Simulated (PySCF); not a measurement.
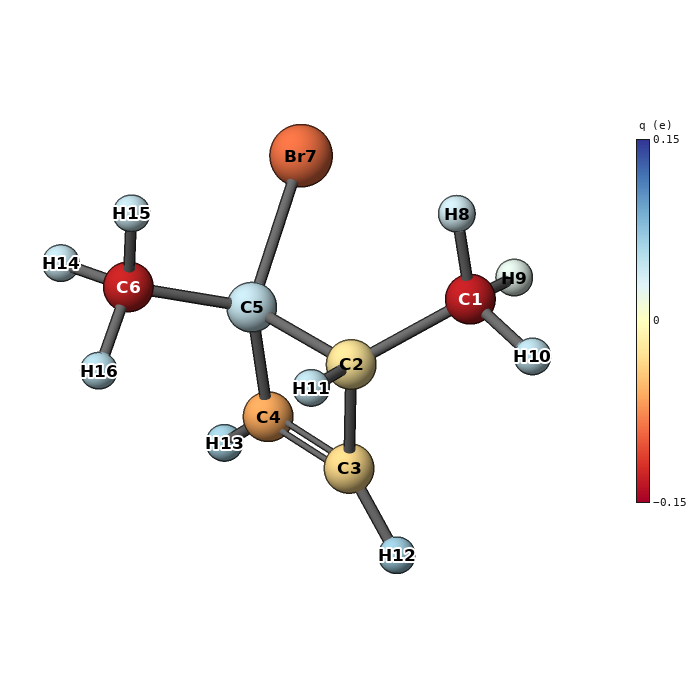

Atoms are coloured by their Hirshfeld charges. Computed geometry: PBE0-D3(BJ)/def2-SVP optimisation. No frequency run is at hand to confirm it as a minimum. Method: PBE0/pcSseg-1 in acetone (IEF-PCM) (PySCF 2.14.0).

Give the Hirshfeld charges atom by atom.

```json
{"atom": "C1", "value (e)": "−0.13"}
{"atom": "C2", "value (e)": "−0.02"}
{"atom": "C3", "value (e)": "−0.03"}
{"atom": "C4", "value (e)": "−0.06"}
{"atom": "C5", "value (e)": "0.04"}
{"atom": "C6", "value (e)": "−0.13"}
{"atom": "Br7", "value (e)": "−0.09"}
{"atom": "H8", "value (e)": "0.04"}
{"atom": "H9", "value (e)": "0.02"}
{"atom": "H10", "value (e)": "0.05"}
{"atom": "H11", "value (e)": "0.05"}
{"atom": "H12", "value (e)": "0.06"}
{"atom": "H13", "value (e)": "0.06"}
{"atom": "H14", "value (e)": "0.04"}
{"atom": "H15", "value (e)": "0.04"}
{"atom": "H16", "value (e)": "0.05"}
```

The PBE0/pcSseg-1 NMR shielding run behind this (16 atoms in its input) needed 32 s (wall time) on one thread (processor not recorded).
